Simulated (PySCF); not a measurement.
C3H11NOSi: NMR shielding calculation

- system: C3H11NOSi
- method: GIAO wB97X-D/def2-SVPD NMR shielding, non-relativistic, gas phase (PySCF 2.14.0)

Some settings of this run were made unusual or wrong on purpose. The geometry was changed on purpose from one at this level: GFN2-xTB, altered. Figures and captions count atoms from 1; the log counts them from 0 in places.

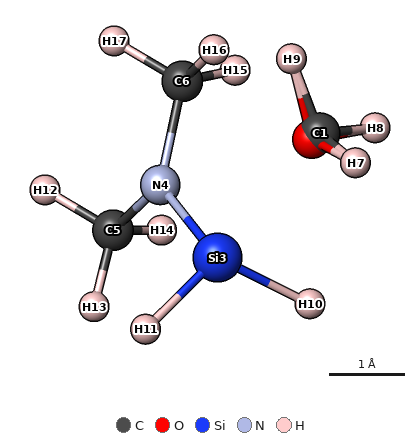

Fig. 1: The structure as given in the input (ball-and-stick view, seen at a tilt; atoms are numbered from 1 in the order of the input). Sticks are drawn by distance; a stretched bond gets none, so the picture shows separate pieces.

### Input file
```
{"job": {"kind": "nmr", "xc": "wB97X-D", "basis": "def2-SVPD", "pop": false, "scf": {"max_cycle": 57}}, "charge": 0, "multiplicity": 1}
C      2.656329     0.495377     0.117588
O      2.572804     0.384347     0.108292
Si     0.441415    -0.858652    -0.783792
N     -0.915922    -0.287982     0.106206
C     -2.248423    -0.673345    -0.277866
C     -0.895813     0.890830     0.935863
H      3.652490     0.217441    -0.236951
H      2.295443     1.336131    -0.478483
H      2.733251     0.807527     1.162958
H      0.537190    -0.249973    -2.124998
H      0.393985    -2.312865    -0.811031
H     -2.864653    -0.832183     0.611901
H     -2.205350    -1.597548    -0.846868
H     -2.732270     0.093157    -0.896096
H     -1.296036     1.768817     0.411511
H      0.123620     1.104878     1.244121
H     -1.503329     0.725342     1.831398
```

The first line tells a small driver script what to run in PySCF; the rest is the geometry in Å.

Machine: 1 CPU thread, shared host.

Run as:
```bash
OMP_NUM_THREADS=1 python <driver script> task.json out
```

### What the program printed
```
final grid: 126848 points
cycle   1  E = -447.6816467679  dE =  2.817e+01  |g| = 1.219e+00  |ddm| = 3.563e+02
cycle   2  E = -447.8073270108  dE = -1.257e-01  |g| = 4.273e-01  |ddm| = 6.109e+01
cycle   3  E = -447.8328272288  dE = -2.550e-02  |g| = 1.613e-01  |ddm| = 1.349e+01
cycle   4  E = -447.8380671825  dE = -5.240e-03  |g| = 4.186e-02  |ddm| = 4.511e-01
cycle   5  E = -447.8384715460  dE = -4.044e-04  |g| = 9.179e-03  |ddm| = 3.688e-01
cycle   6  E = -447.8384996910  dE = -2.815e-05  |g| = 1.988e-03  |ddm| = 1.136e-01
cycle   7  E = -447.8385021701  dE = -2.479e-06  |g| = 6.180e-04  |ddm| = 8.375e-02
cycle   8  E = -447.8385024403  dE = -2.702e-07  |g| = 2.251e-04  |ddm| = 3.285e-02
cycle   9  E = -447.8385024703  dE = -2.997e-08  |g| = 6.554e-05  |ddm| = 1.025e-02
cycle  10  E = -447.8385024736  dE = -3.381e-09  |g| = 1.472e-05  |ddm| = 4.718e-03
cycle  11  E = -447.8385024739  dE = -2.551e-10  |g| = 4.614e-06  |ddm| = 6.185e-04
converged SCF energy = -447.8385024739

GIAO shielding tensors (ppm)
atom      isotropic    diamagn.    paramagn.     s11        s22        s33       span
  0 C      287.887     887.563    -599.676    282.301    283.606    297.753     15.452
  1 O      471.370     968.837    -497.467    443.231    465.163    505.717     62.487
  2 Si     433.911     887.378    -453.467    318.142    432.648    550.942    232.800
  3 N      266.745     301.325     -34.581    237.238    273.462    289.534     52.296
  4 C      157.887     249.960     -92.073    135.108    145.582    192.971     57.863
  5 C      147.638     242.250     -94.612    117.351    137.055    188.507     71.156
  6 H       32.467      10.659      21.808     24.882     25.738     46.780     21.898
  7 H       32.878      -4.526      37.403     26.042     29.511     43.080     17.038
  8 H       32.442      -6.062      38.505     24.735     26.739     45.853     21.118
  9 H       25.456      31.836      -6.379     21.605     24.632     30.132      8.527
 10 H       26.237      32.736      -6.499     22.400     24.543     31.768      9.367
 11 H       29.340      24.829       4.511     24.987     27.047     35.985     10.998
 12 H       29.143      30.977      -1.834     24.688     27.552     35.190     10.502
 13 H       29.349      26.171       3.179     24.958     27.245     35.845     10.887
 14 H       29.173      24.017       5.156     25.814     26.496     35.210      9.396
 15 H       29.083      30.538      -1.455     23.397     30.311     33.540     10.144
 16 H       29.202      21.668       7.534     25.471     26.549     35.586     10.115
```

### What the run reported

- outcome: converged
- total energy: −447.838502 hartree
- HOMO: −8.51 eV
- LUMO: 0.02 eV
- dipole moment: 2.86 D
- isotropic shielding, C: 147.6 to 287.9 ppm
- isotropic shielding, O: 471.4 ppm
- isotropic shielding, Si: 433.9 ppm
- isotropic shielding, N: 266.7 ppm
- isotropic shielding, H: 25.5 to 32.9 ppm
- wall time: 38 s
- peak memory: 0.88 GiB

### Diagnosis

Some settings of this run were drawn to be unusual or wrong. It converged; results that depend on the unusual settings are not reference values.

Hardware: one thread of Arm Neoverse V1. The machine was shared with other jobs.
